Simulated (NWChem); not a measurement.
# Run report: C2H5AlF, energy and gradient calculation (part 1 of 3)

- system: C2H5AlF, multiplicity 2
- method: MP2/def2-SVP, UHF (NWChem 7.3.0)

The geometry comes from this level: PBE0-D4/def2-TZVP.

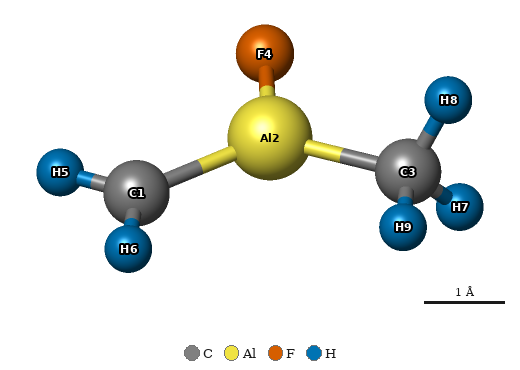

Figure 1. The input geometry (ball-and-stick view, seen at a tilt; atoms are numbered from 1 in the order of the input). Sticks mark near contacts.

**The input**
```
start c2h5alf
title "C2H5AlF gradient"
memory stack 880 mb heap 220 mb global 1100 mb
geometry units angstrom noautosym nocenter noautoz
   C    -0.686400    1.587500   -0.820000
   Al   -0.112800   -0.228700   -0.596500
   C     0.607100   -1.002300    1.029300
   F    -0.253200   -1.209400   -1.924700
   H    -1.086800    1.989200   -1.748800
   H    -0.649000    2.336800   -0.031000
   H    -0.009300   -1.839800    1.370600
   H     1.611200   -1.403400    0.860100
   H     0.667900   -0.276300    1.843700
end
basis spherical bse
   * library def2-SVP
end
scf
   nopen 1
   uhf
   thresh 1e-08
   maxiter 80
   print medium
end
mp2
   freeze core 8
   tight
end
task mp2 gradient
```

Hardware: 1 thread of Intel Xeon (Granite Rapids), 32 GiB of memory available, shared host.

Launched with:
```bash
nwchem c2h5alf.nw > c2h5alf.out
```

**Output**
```
Northwest Computational Chemistry Package (NWChem) 7.3.0
             --------------------------------------------------------

           Job information
           ---------------

    nwchem branch   = 7.3.0
    use scalapack   = T
    input           = c2h5alf.nw
    prefix          = c2h5alf.
    data base       = ./c2h5alf.db
    status          = startup
    nproc           =        1

           Memory information
           ------------------

    heap     =     28835836 doubles =      220.0 Mbytes
    stack    =    115343361 doubles =      880.0 Mbytes
    global   =    144179200 doubles =     1100.0 Mbytes (distinct from heap & stack)
    total    =    288358397 doubles =     2200.0 Mbytes
    verify   = yes
    hardfail = no

           Directory information
           ---------------------

  0 permanent = .
  0 scratch   = .

                                NWChem Input Module
                                -------------------

                                 C2H5AlF gradient
                                 ----------------

 Scaling coordinates for geometry "geometry" by  1.889725989
 (inverse scale =  0.529177249)

                             Geometry "geometry" -> ""
                             -------------------------

 Output coordinates in angstroms (scale by  1.889725989 to convert to a.u.)

  No.       Tag          Charge          X              Y              Z
 ---- ---------------- ---------- -------------- -------------- --------------
    1 C                    6.0000    -0.68640000     1.58750000    -0.82000000
    2 Al                  13.0000    -0.11280000    -0.22870000    -0.59650000
    3 C                    6.0000     0.60710000    -1.00230000     1.02930000
    4 F                    9.0000    -0.25320000    -1.20940000    -1.92470000
    5 H                    1.0000    -1.08680000     1.98920000    -1.74880000
    6 H                    1.0000    -0.64900000     2.33680000    -0.03100000
    7 H                    1.0000    -0.00930000    -1.83980000     1.37060000
    8 H                    1.0000     1.61120000    -1.40340000     0.86010000
    9 H                    1.0000     0.66790000    -0.27630000     1.84370000

      Atomic Mass
      -----------

      C                 12.000000
      Al                26.981540
      F                 18.998400
      H                  1.007825

 Effective nuclear repulsion energy (a.u.)     144.7222178063

            Nuclear Dipole moment (a.u.)
            ----------------------------
        X                 Y               Z
 ---------------- ---------------- ----------------
    -6.9674197199   -18.0279859311   -40.6789975206

            XYZ format geometry
            -------------------
     9
 geometry
 C                    -0.68640000     1.58750000    -0.82000000
 Al                   -0.11280000    -0.22870000    -0.59650000
 C                     0.60710000    -1.00230000     1.02930000
 F                    -0.25320000    -1.20940000    -1.92470000
 H                    -1.08680000     1.98920000    -1.74880000
 H                    -0.64900000     2.33680000    -0.03100000
 H                    -0.00930000    -1.83980000     1.37060000
 H                     1.61120000    -1.40340000     0.86010000
 H                     0.66790000    -0.27630000     1.84370000

 ==============================================================================
                                internuclear distances
 ------------------------------------------------------------------------------
       center one      |      center two      | atomic units |  angstroms
 ------------------------------------------------------------------------------
    2 Al               |   1 C                |     3.62392  |     1.91769
    3 C                |   2 Al               |     3.66428  |     1.93906
    4 F                |   2 Al               |     3.13125  |     1.65699
    5 H                |   1 C                |     2.05655  |     1.08828
    6 H                |   1 C                |     2.05743  |     1.08875
    7 H                |   3 C                |     2.06823  |     1.09446
    8 H                |   3 C                |     2.06813  |     1.09441
    9 H                |   3 C                |     2.06493  |     1.09271
 ------------------------------------------------------------------------------
                         number of included internuclear distances:          8
 ==============================================================================

 ==============================================================================
                                 internuclear angles
 ------------------------------------------------------------------------------
        center 1       |       center 2       |       center 3       |  degrees
 ------------------------------------------------------------------------------
    2 Al               |   1 C                |   5 H                |   123.99
    2 Al               |   1 C                |   6 H                |   123.85
    5 H                |   1 C                |   6 H                |   112.15
    1 C                |   2 Al               |   3 C                |   125.92
    1 C                |   2 Al               |   4 F                |   116.22
    3 C                |   2 Al               |   4 F                |   117.87
    2 Al               |   3 C                |   7 H                |   110.96
    2 Al               |   3 C                |   8 H                |   110.93
    2 Al               |   3 C                |   9 H                |   112.36
    7 H                |   3 C                |   8 H                |   106.53
    7 H                |   3 C                |   9 H                |   107.90
    8 H                |   3 C                |   9 H                |   107.92
 ------------------------------------------------------------------------------
                            number of included internuclear angles:         12
 ==============================================================================

 Summary of "ao basis" -> "" (spherical)
 ------------------------------------------------------------------------------
       Tag                 Description            Shells   Functions and Types
 ---------------- ------------------------------  ------  ---------------------
 *                          def2-SVP                  on all atoms

                      Basis "ao basis" -> "ao basis" (spherical)
                      -----
  [basis functions not shown]

 Summary of "ao basis" -> "ao basis" (spherical)
 ------------------------------------------------------------------------------
       Tag                 Description            Shells   Functions and Types
 ---------------- ------------------------------  ------  ---------------------
 C                          def2-SVP                 6       14   3s2p1d
 Al                         def2-SVP                 8       18   4s3p1d
 F                          def2-SVP                 6       14   3s2p1d
 H                          def2-SVP                 3        5   2s1p

                                 NWChem SCF Module
                                 -----------------

                                 C2H5AlF gradient

  ao basis        = "ao basis"
  functions       =    85
  atoms           =     9
  alpha electrons =    20
  beta  electrons =    19
  charge          =   0.00
  wavefunction    = UHF
  input vectors   = atomic
  output vectors  = ./c2h5alf.movecs
  use symmetry    = F
  symmetry adapt  = F

 Summary of "ao basis" -> "ao basis" (spherical)
 ------------------------------------------------------------------------------
       Tag                 Description            Shells   Functions and Types
 ---------------- ------------------------------  ------  ---------------------
 C                          def2-SVP                 6       14   3s2p1d
 Al                         def2-SVP                 8       18   4s3p1d
 F                          def2-SVP                 6       14   3s2p1d
 H                          def2-SVP                 3        5   2s1p

 Forming initial guess at       0.0s

      Superposition of Atomic Density Guess
      -------------------------------------

 Sum of atomic energies:        -418.82994468

      Non-variational initial energy
      ------------------------------

 Total energy =    -420.070391
 1-e energy   =    -865.926132
 2-e energy   =     301.133523
 HOMO         =      -0.209155
 LUMO         =       0.010770

 Starting SCF solution at       0.1s

 ----------------------------------------------
         Quadratically convergent UHF

 Convergence threshold     :          1.000E-08
 Maximum no. of iterations :           80
 Integral*density screening:          1.000E-10
 ----------------------------------------------

              iter       energy          gnorm     gmax       time
             ----- ------------------- --------- --------- --------
                 1     -419.7673310130  7.43D-01  1.69D-01      0.5
                 2     -419.8299380069  2.35D-01  5.29D-02      1.2
                 3     -419.8395529171  1.72D-02  3.81D-03      2.1
                 4     -419.8397015395  2.19D-04  6.18D-05      3.9
                 5     -419.8397015571  2.21D-08  9.64D-09      7.3
                 6     -419.8397015571  5.83D-10  1.01D-10      8.6

       Final UHF  results
       ------------------

         Total SCF energy =   -419.839701557138
      One electron energy =   -870.039231071496
      Two electron energy =    305.477311708025
 Nuclear repulsion energy =    144.722217806332

                       Sz =      0.5000
                 Sz(Sz+1) =      0.7500
                      S^2 =      0.7579

        Time for solution =      8.5s

          Final alpha eigenvalues
          -----------------------

              1
    1  -58.4518
    2  -26.2272
    3  -11.2351
    4  -11.2048
    5   -4.8869
    6   -3.2073
    7   -3.2048
    8   -3.2021
    9   -1.4921
   10   -0.9214
   11   -0.9101
   12   -0.6567
   13   -0.6092
   14   -0.6064
   15   -0.5708
   16   -0.5459
   17   -0.5456
   18   -0.5130
   19   -0.4282
   20   -0.3911
   21    0.1067
   22    0.1119
   23    0.1916
   24    0.1974
   25    0.2357
   26    0.2566
   27    0.2575
   28    0.2734
   29    0.3089
   30    0.3425

          Final beta eigenvalues
          ----------------------

              1
    1  -58.4520
    2  -26.2271
    3  -11.2148
    4  -11.2052
    5   -4.8873
    6   -3.2062
    7   -3.2052
    8   -3.2030
    9   -1.4919
   10   -0.9176
   11   -0.8305
   12   -0.6564
   13   -0.6087
   14   -0.6043
   15   -0.5588
   16   -0.5453
   17   -0.5441
   18   -0.4960
   19   -0.4196
   20    0.0487
   21    0.1132
   22    0.1852
   23    0.1928
   24    0.2037
   25    0.2401
   26    0.2571
   27    0.2647
   28    0.2765
   29    0.3116
   30    0.3497

                    UHF Final Alpha Molecular Orbital Analysis
                    ------------------------------------------

 Vector    9  Occ=1.000000D+00  E=-1.492145D+00
              MO Center= -2.5D-01, -1.2D+00, -1.9D+00, r^2= 3.8D-01
   Bfn.  Coefficient  Atom+Function         Bfn.  Coefficient  Atom+Function
  ----- ------------  ---------------      ----- ------------  ---------------
    48      0.601276  4 F  s                 49      0.453423  4 F  s
    47      0.305868  4 F  s

 Vector   10  Occ=1.000000D+00  E=-9.214487D-01
              MO Center=  6.9D-02,  1.1D-01,  2.9D-01, r^2= 4.2D+00
   Bfn.  Coefficient  Atom+Function         Bfn.  Coefficient  Atom+Function
  ----- ------------  ---------------      ----- ------------  ---------------
    34      0.346656  3 C  s                  2      0.321048  1 C  s
    33     -0.183533  3 C  s                  3      0.181755  1 C  s
     1     -0.164878  1 C  s

 Vector   11  Occ=1.000000D+00  E=-9.100548D-01
              MO Center= -1.5D-01,  5.5D-01, -8.6D-03, r^2= 4.4D+00
   Bfn.  Coefficient  Atom+Function         Bfn.  Coefficient  Atom+Function
  ----- ------------  ---------------      ----- ------------  ---------------
     2      0.379847  1 C  s                 34     -0.297285  3 C  s
     3      0.227029  1 C  s                  1     -0.195600  1 C  s
    33      0.158386  3 C  s                 61      0.153765  5 H  s
    66      0.154003  6 H  s

 Vector   12  Occ=1.000000D+00  E=-6.566994D-01
              MO Center= -2.5D-01, -1.1D+00, -1.8D+00, r^2= 1.1D+00
   Bfn.  Coefficient  Atom+Function         Bfn.  Coefficient  Atom+Function
  ----- ------------  ---------------      ----- ------------  ---------------
    52      0.472828  4 F  pz                51      0.352547  4 F  py
    55     -0.325119  4 F  pz                17     -0.276716  2 Al s
    54     -0.242441  4 F  py                16     -0.171379  2 Al s

 Vector   13  Occ=1.000000D+00  E=-6.091716D-01
              MO Center= -2.5D-01, -1.0D+00, -1.8D+00, r^2= 1.2D+00
   Bfn.  Coefficient  Atom+Function         Bfn.  Coefficient  Atom+Function
  ----- ------------  ---------------      ----- ------------  ---------------
    51      0.461295  4 F  py                52     -0.331990  4 F  pz
    54     -0.333035  4 F  py                55      0.239269  4 F  pz
    50     -0.232387  4 F  px                53      0.167666  4 F  px

 Vector   14  Occ=1.000000D+00  E=-6.063972D-01
              MO Center= -2.4D-01, -1.2D+00, -1.9D+00, r^2= 6.4D-01
   Bfn.  Coefficient  Atom+Function         Bfn.  Coefficient  Atom+Function
  ----- ------------  ---------------      ----- ------------  ---------------
    50      0.582141  4 F  px                53     -0.431485  4 F  px
    52     -0.181607  4 F  pz                51      0.162530  4 F  py
```

Time and hardware: the NWChem run behind this (9 atoms in its input) took 24 s of wall time on one thread of Intel Xeon 6975P-C (Granite Rapids). The machine was shared, so the time is rough.
